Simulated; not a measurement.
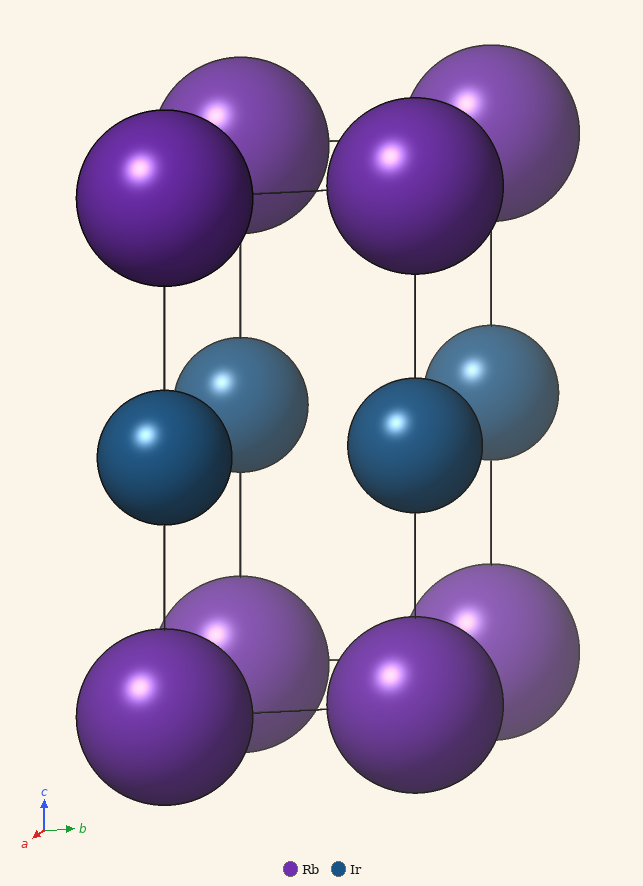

Crystal structure, spheres-only style, seen slightly off an axis. Atoms at the boundary of the conventional unit cell (the box) are drawn once for each face, edge or corner they touch. Cell: a = 2.92 Å, b = 2.92 Å, c = 6.04 Å, α = 90.00°, β = 90.00°, γ = 120.00°.

The structure comes from a random cell made by a generator, so it need not be a real form of the compound. Earlier steps of the study may have refined or changed the cell and positions. An electronic-structure calculation with the program was run on it.

What can be read from this drawing?

The formula is RbIr. The atoms follow space group P6/mmm (No. 191); the Bravais lattice is primitive hexagonal. The cell has 2 atoms, namely 1 Rb, 1 Ir. Around each Rb lie six Rb and two Ir (about 2.9 Å to Rb, 3.0 Å to Ir). Each Ir has six Ir and two Rb (about 2.9 Å to Ir, 3.0 Å to Rb).

Calculation details: DFT PBE, scalar-relativistic, plane waves, PAW; wavefunction cutoff 420 eV, a 24×24×10 k-point grid, Gaussian smearing of 0.1 eV, no spin polarisation.

What is the band gap, if any?

A metal: bands cross the Fermi level.

What net charge does each kind of atom have (Bader)?

Rb +0.61 e; Ir -0.61 e.

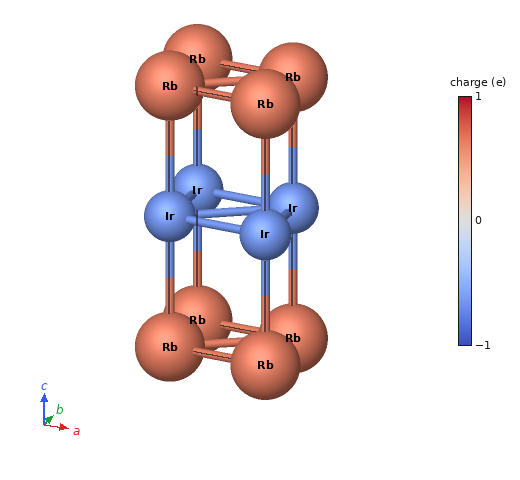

The atoms coloured by those charges. The run's cell of 2 atoms is drawn.

Is the geometry at rest?

Yes. All forces vanish to within 0.01 eV/Å. The pressure is 0.0 GPa, close to zero.

Cost: the PBE single point behind this (2 atoms in its input) needed 73 s on one thread of Arm Neoverse N1, with a peak memory of 0.62 GiB. Launch command: `dft run input.yaml --threads 1 --pin off --max-ram 2048MiB --backend cpu --events-out ev --progress --plain --runs-dir out`. The host was shared, and the program was a development build.
